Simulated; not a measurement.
# How the conductance of TiC/MgO/NbN changes with thickness, part 3 of 8

Aim: the conductance of TiC/MgO/NbN junctions as the barrier thickens. The lower electrode is TiC rock salt(111), the upper one NbN rock salt(111); the barrier is MgO rock salt(111) (O and Mg faces). In the first transport cell, after relaxation, the nearest pair of electrode and barrier is C–O at 1.33 Å, along the normal, at the lower face and Nb–Mg at 3.12 Å, at a slant, at the upper one. All share a net of side 3.033 Å, which strains the lower electrode by -0.9 %, the upper one by -3.0 % and the barrier by +0.9 %, against typed lattice constants near PBE's. The first steps treat the bulk electrodes alone.

PBE DFT, plane waves, PAW files (the session's first sound run).

So far. Step 4 (Relaxation): The largest force component on a free atom ends at 0.033 eV/Å. At one or more of this run's solves the program warned of density in the dipole ramp over its bound, where dipole, forces and levels can be off.

## 5. The open system: T(E)

This step: PBE DFT, plane waves, PAW files; ballistic transmission by layer matching between semi-infinite leads.

System of this step: TiC/MgO/NbN. The cell holds 36 atoms: 8 C, 7 Ti, 3 O, 3 Mg, 8 Nb and 7 N. Cell: a = 3.033 Å, b = 3.033 Å, c = 60.355 Å, α = 90.0°, β = 90.0°, γ = 120.0°. Regions: left electrode, 15 atoms (8 C and 7 Ti); barrier, 6 atoms (3 O and 3 Mg); right electrode, 15 atoms (8 Nb and 7 N). Vacuum lies along c.

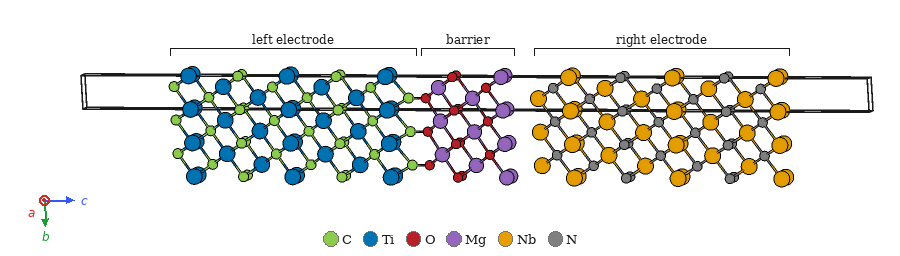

The cell of this step (carbon green, titanium blue, oxygen red, magnesium purple, niobium orange, nitrogen grey). Bonds to atoms that aren't drawn are left out. 1×3×1 cells are drawn. Some periodic images of atoms are drawn too.

The relaxed core is set between ideal electrode layers (this cell holds 6 atomic planes between the electrodes; where that differs from the relaxed slab, whole periods were copied in or cut out without a new relaxation), which the solver continues as semi-infinite leads. A wide energy window on a coarse mesh (12×12) shows where the Fermi level lies against the barrier's bands; the projected density of states shows how far the metals' states reach in.

Input file input.yaml:

```yaml
crystal:
  lattice:
    - [3.033, 0.0, 0.0]
    - [-1.5165, 2.6266550497, 0.0]
    - [0.0, 0.0, 60.3548238874]
  atoms:
    - { symbol: C, position: [0.66666667, 0.33333333, 0.1159807874] }
    - { symbol: Ti, position: [0.0, 0.0, 0.1368272689] }
    - { symbol: C, position: [0.33333333, 0.66666667, 0.1576737505] }
    - { symbol: Ti, position: [0.66666667, 0.33333333, 0.178520232] }
    - { symbol: C, position: [0.0, 0.0, 0.1993667135] }
    - { symbol: Ti, position: [0.33333333, 0.66666667, 0.220213195] }
    - { symbol: C, position: [0.66666667, 0.33333333, 0.2410596765] }
    - { symbol: Ti, position: [0.0, 0.0, 0.261906158] }
    - { symbol: C, position: [0.33333333, 0.66666667, 0.2827526395] }
    - { symbol: Ti, position: [0.66666667, 0.33333333, 0.303599121] }
    - { symbol: C, position: [0.0, 0.0, 0.3244456025] }
    - { symbol: Ti, position: [0.33333333, 0.66666667, 0.3452920841] }
    - { symbol: C, position: [0.66666667, 0.33333333, 0.3661385656] }
    - { symbol: Ti, position: [0.0, 0.0, 0.3869850471] }
    - { symbol: C, position: [0.33333333, 0.66666667, 0.411676059] }
    - { symbol: O, position: [0.33333333, 0.66666667, 0.4337259373] }
    - { symbol: Mg, position: [0.66666667, 0.33333333, 0.4522470915] }
    - { symbol: O, position: [0.0, 0.0, 0.4721583824] }
    - { symbol: Mg, position: [0.33333333, 0.66666667, 0.4930401781] }
    - { symbol: O, position: [0.66666667, 0.33333333, 0.5127319685] }
    - { symbol: Mg, position: [0.0, 0.0, 0.5341761993] }
    - { symbol: Nb, position: [0.33333333, 0.66666667, 0.5769374605] }
    - { symbol: "N", position: [0.66666667, 0.33333333, 0.5981756447] }
    - { symbol: Nb, position: [0.0, 0.0, 0.6201636115] }
    - { symbol: "N", position: [0.33333333, 0.66666667, 0.6421515782] }
    - { symbol: Nb, position: [0.66666667, 0.33333333, 0.664139545] }
    - { symbol: "N", position: [0.0, 0.0, 0.6861275117] }
    - { symbol: Nb, position: [0.33333333, 0.66666667, 0.7081154785] }
    - { symbol: "N", position: [0.66666667, 0.33333333, 0.7301034453] }
    - { symbol: Nb, position: [0.0, 0.0, 0.752091412] }
    - { symbol: "N", position: [0.33333333, 0.66666667, 0.7740793788] }
    - { symbol: Nb, position: [0.66666667, 0.33333333, 0.7960673455] }
    - { symbol: "N", position: [0.0, 0.0, 0.8180553123] }
    - { symbol: Nb, position: [0.33333333, 0.66666667, 0.840043279] }
    - { symbol: "N", position: [0.66666667, 0.33333333, 0.8620312458] }
    - { symbol: Nb, position: [0.0, 0.0, 0.8840192126] }
kpoints:
  mp_grid: { grid: [12, 12, 1] }
scf:
  occupations: { method: fermi_dirac, width: 0.1 }
  max_iter: 150
hamiltonian:
  xc: pbe
output:
  transmission:
    kmesh: [12, 12]
    e_range: [-2, 3]
    de: 0.1
    leads: [[6, 8], [28, 30]]
  dos: { projected: true, e_range: [-6, 5], de: 0.05 }
  write_potential: true
  write_density: true
  volumetric_format: npy
  elf: true
```

Launch:

```
dft run input.yaml --threads 4 --pin off --max-ram 12288MiB --backend cpu --events-out ev --progress --plain --runs-dir out
```

Numbers of over 12 decimals in the logs are rounded to 6 here.

The program printed:

```text
[...]
Crystal: 36 atoms, lattice volume = 480.825 Å³
Basis set: ecut = 420 eV, 9273 PW (Γ)
Bands: 188, of which v1, the nominal top of the filled ones, is band 152 counted from 1 (151 counted from 0)
Symmetry: 6 space group operations
[...]
k-points: 19 of 144 (time reversal used)
[...]
SCF iter   1: F=—  HF=-66111.068954 eV  |F-HF|=—  |Δ(HF+E_count)|=         —  Δρ=2.87e-2  dr2=6.97e2  ethr=1.77e-3  ⟨swp⟩=7.7  Hψ=16348  notcnv=0
[...]
SCF iter  13: F=-66109.424000 eV  HF=-66109.424000 eV  |F-HF|=3.63e-8  |Δ(HF+E_count)|=   4.89e-9  Δρ=1.67e-6  dr2=4.84e-8  ethr=3.30e-11  ⟨swp⟩=12.9  Hψ=9776  notcnv=0
SCF 1 converged in 13 iterations: F = -66109.424000 eV  dr2 = 4.84e-8
[...]
transmission: 101 of 1007 steps passed
transmission: 204 of 1007 steps passed
[...]
transmission: 1007 of 1007 steps passed
WARN: The output density's exchange-correlation potential varies sharply where the density is thin. Do not read a vacuum level from v_tot or v_xc, or from such a field of the output density. On a cell that repeats whose density bears no net charge and no dipole along the vacuum's axis use v_es (v_loc + v_h of the components); under efield.dipole_correction with no amplitude use v_es + v_field, which holds any externa [...]
SCF converged after 13 iterations
Free energy (F): -66109.424000 eV
[...]
Internal energy: -66108.922995 eV  (E = F + TS)
E sigma→0 (E₀):  -66109.173497 eV
Entropy (-TS):   -0.501004 eV (-13.917 meV/atom)
Fermi energy:    11.652463 eV
[...]
--- Band table (eV; the first three rows and the last of 19) ---
  k-point 0: bands = [... 148 lower, 11.3639, 11.3639, 11.4616, 11.6522, 11.6522, 11.7469, 11.7469, 11.9293, ... 32 higher]
  k-point 1: bands = [... 148 lower, 11.2287, 11.2794, 11.5349, 11.5421, 11.5781, 11.6025, 11.8311, 11.8633, ... 32 higher]
  k-point 2: bands = [... 148 lower, 11.2184, 11.2196, 11.4140, 11.4280, 11.4756, 11.6708, 11.7668, 11.8736, ... 32 higher]
  k-point 18: bands = [... 148 lower, 11.3851, 11.4512, 11.5278, 11.5384, 12.0781, 12.2029, 12.2367, 12.4686, ... 32 higher]
--- Transmission ---
  basis      : 73 plane waves across, 53 finite elements along
  points     : 19, standing for a mesh of 12 x 12
  energies   : 51 from -2.000000 to 3.000000 eV about the Fermi level, 0.100000 eV apart; the leads are filled to 0.000000 eV, and channels, transmission and decay are at 0.000000 eV
  crystal 0  : Ti1C1, at the sites [6, 8], period 2.5164 Å, over 17.61 Å; its Hamiltonian steps by up to 33.1 meV: too much for a lead, lay more layers or, if its atoms are ordered, name the step of that order
    offset         : up to 0.0000 Å between an atom of the period and one for which it stands
    channels       : 3.541667e-1 a spin
    conductance    : none, the energies end too early or step too widely for 300 K: set another output.transmission.e_range or a lower de, or, where they end at an eighth of basis.ecutwfc, a higher one
    slowest decay  : 0.0952 /Å at (0.3333, 0.0833)
  crystal 1  : Nb1N1, at the sites [28, 30], period 2.6542 Å, over 18.58 Å; its Hamiltonian steps by up to 12.0 meV
[...]
channels       : 1.750000e0 a spin
[...]
slowest decay  : 0.0101 /Å at (0.3333, 0.3333)
  junction   : crystal 0 to crystal 1, 15.71 to 42.59 Å
    transmission   : 4.744333e-5 a spin
[...]
```

It took 3.4 min on 4 threads of Arm Neoverse V1, shared host; peak memory 3.3 GiB.

Reading the cycles: dr2 is the Hartree energy of the density residual (eV), the measure of convergence; HF is the Harris–Foulkes estimate of the energy, which meets the free energy F at convergence.

This run has no spin polarisation although its electron count is odd.

Numbers from this step:

| Quantity | Value |
| --- | --- |
| free energy | -66109.4240 eV |
| Fermi energy | 11.65 eV |
| level to which the leads are filled | 0 eV from the Fermi level |
| transmission at the Fermi level (a spin, zone mean) | 4.74e-5 |
| channels of the lower lead | 0.3542 |
| channels of the upper lead | 1.75 |
| potential step in the lower lead | 33.1 meV |
| potential step in the upper lead | 12 meV |

One spin. The transmission, zone mean by energy, zero at the Fermi level:

| energy (eV) | transmission, zone mean |
| --- | --- |
| -2.00 | 9.8e-4 |
| -1.70 | 1.5e-4 |
| -1.40 | 0.0128 |
| -1.10 | 4.3e-4 |
| -0.80 | 5.7e-4 |
| -0.50 | 2.5e-5 |
| -0.20 | 2.6e-5 |
| 0.00 | 4.7e-5 |
| 0.10 | 5.3e-5 |
| 0.40 | 7.9e-5 |
| 0.60 | 2.3e-4 |
| 0.90 | 3.1e-4 |
| 1.20 | 3.7e-4 |
| 1.50 | 5.7e-4 |
| 1.80 | 6.6e-4 |
| 2.00 | 0.0239 |
| 2.10 | 0.00756 |
| 2.40 | 0.0301 |
| 2.50 | 0.0424 |
| 2.70 | 0.0324 |
| 3.00 | 0.0729 |

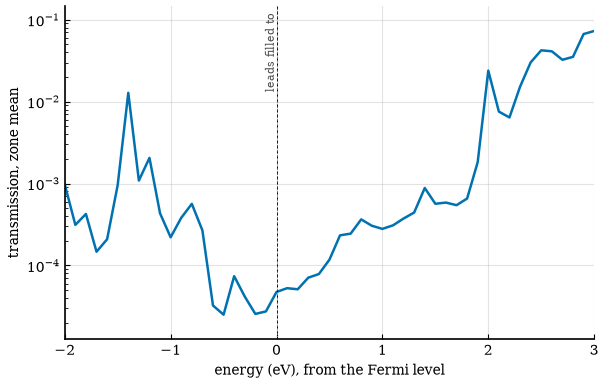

Transmission, zone mean, plotted against energy.

One spin. The open channels, zone mean by energy, zero at the Fermi level:

| energy (eV) | lower lead | upper lead |
| --- | --- | --- |
| -2.0000 | 1.94 | 0.903 |
| -1.8000 | 1.52 | 0.903 |
| -1.5000 | 1.42 | 1.08 |
| -1.3000 | 1.17 | 1.25 |
| -1.0000 | 0.958 | 1.29 |
| -0.8000 | 0.875 | 1.54 |
| -0.5000 | 0.583 | 1.46 |
| -0.3000 | 0.417 | 1.58 |
| 0.0000 | 0.354 | 1.75 |
| 0.2000 | 0.458 | 1.76 |
| 0.5000 | 0.542 | 1.81 |
| 0.7000 | 0.576 | 2.01 |
| 1.0000 | 0.938 | 1.87 |
| 1.2000 | 1.05 | 1.91 |
| 1.5000 | 0.965 | 1.69 |
| 1.7000 | 1.26 | 1.41 |
| 2.0000 | 1.31 | 1.58 |
| 2.2000 | 1.31 | 1.51 |
| 2.5000 | 1.76 | 1.18 |
| 2.7000 | 1.39 | 1.03 |
| 3.0000 | 1.92 | 0.993 |

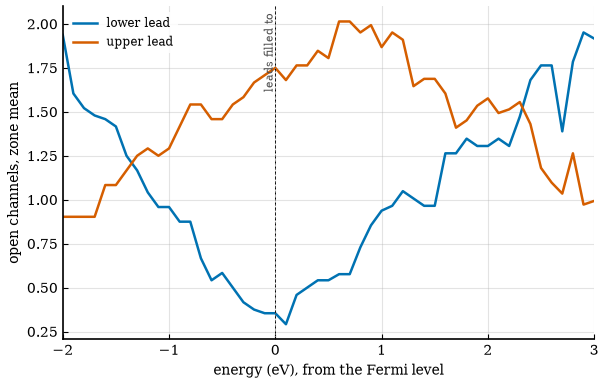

Open channels, zone mean against energy.

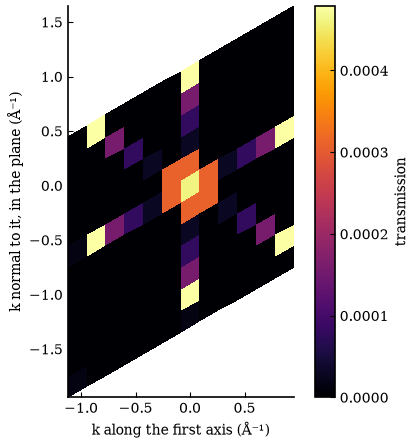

Transmission over k1 and k2. At 0.0000 eV from the Fermi level.

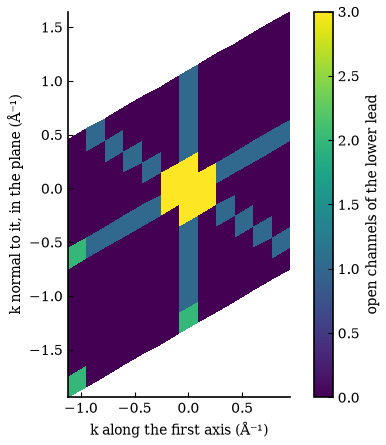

Open channels of the lower lead over k1 and k2. At 0.0000 eV from the Fermi level.

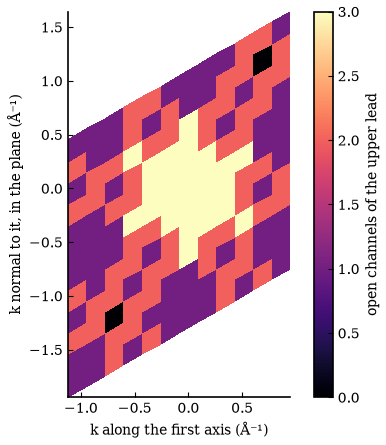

Open channels of the upper lead over k1 and k2. At 0.0000 eV from the Fermi level.

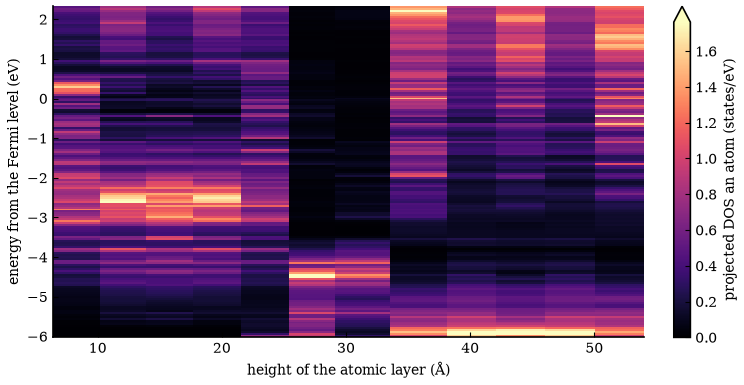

Projected DOS an atom over height of the atomic layer and energy from the Fermi level. Layers: C Ti C Ti C Ti C Ti C Ti C Ti C Ti C O Mg O Mg O Mg Nb N Nb N Nb N Nb N Nb N Nb N Nb N Nb; projections on atoms miss part of the total, and the computed bands can run out at the top of the range; a column is the mean of 3 neighbouring layers, the last of those left over.

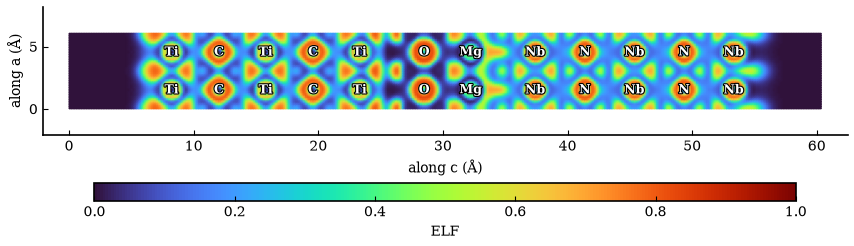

ELF in the ca plane at fractional y = 0.000, with atoms of Ti and C and O and Mg and Nb and N within 0.2 Å of it. It is the smooth field of the valence electrons, not physical close to the nuclei. The map starts off the cell's origin, so that atoms lie inside it.

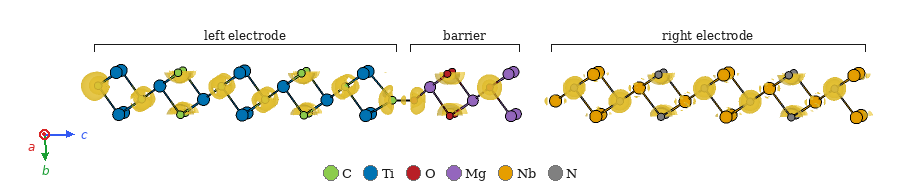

Surface of ELF = 0.79. Bonds to atoms that aren't drawn are left out.

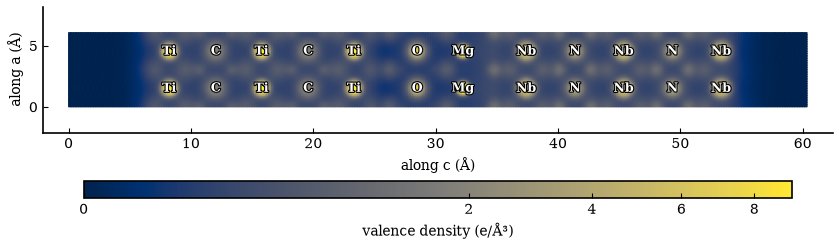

Valence density in the ca plane at fractional y = 0.000, with atoms of Ti and C and O and Mg and Nb and N within 0.2 Å of it. It is the smooth field of the valence electrons, not physical close to the nuclei. The map starts off the cell's origin, so that atoms lie inside it. The colour scale is stretched toward low values.

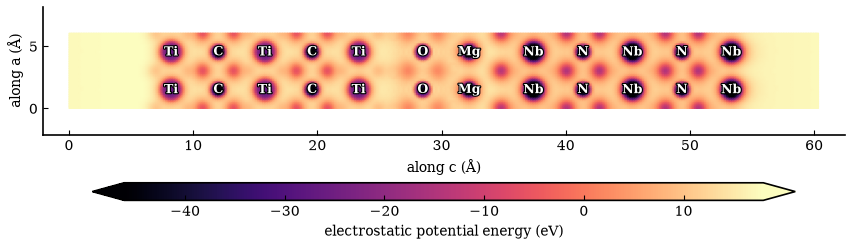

Electrostatic potential energy in the ca plane at fractional y = 0.000, with atoms of Ti and C and O and Mg and Nb and N within 0.2 Å of it. With pseudopotentials it is smooth inside the atoms' cores, unlike the true potential. The map starts off the cell's origin, so that atoms lie inside it.

At the Fermi level the transmission is 4.7e-5, as a zone mean for one spin on this coarse mesh. At the Fermi level the layers of this cell's barrier hold from 0.0018 to 0.17 states an eV and atom. In the worse lead the potential repeats within 33 meV, which the program flags as too much for a lead, so G carries that doubt.

(Part 3 of 8 ends here.)

[Logs are printed without paths, hosts, clocks, repeated set-up lines and the standing remarks that a program may print on its own settings, such as how far it seeks lower states.]

[Hosts, paths, dates, database ids (printed as entryN), source tags and the programs' standing remarks are cut or masked in the printed files.]
